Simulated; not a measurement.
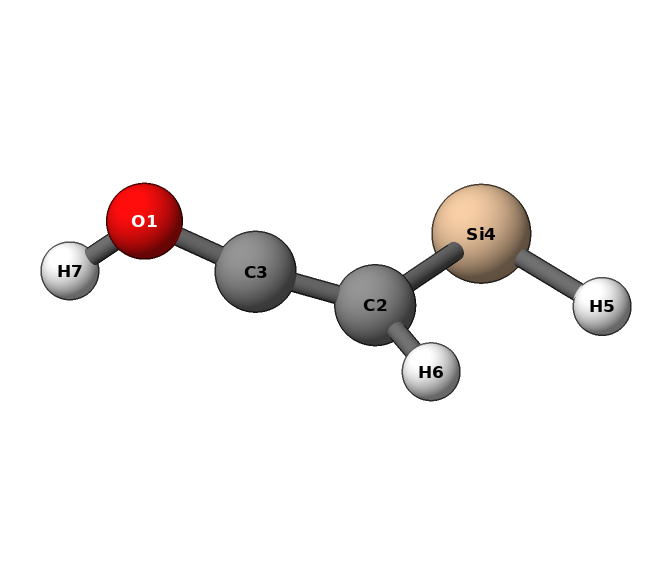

The questions are on Mulliken charges. Charge +1, singlet. The computed structure is the end point of a PBE-D4/def2-SVP optimisation. No frequency run is at hand to confirm it as a minimum. Level of theory: RKS PBE-D4/def2-SVP.

List the Mulliken charges.

```csv
atom,value (e)
O1,0.05
C2,−0.40
C3,0.33
Si4,0.54
H5,−0.02
H6,0.21
H7,0.30
```

Mulliken values depend strongly on the basis set and can even reverse the polarity of a bond.

The run behind this (7 atoms in its input) needed 33 s of wall time on 2 threads of Arm Neoverse V1. The host was shared, so the time is rough. The program was a development build.
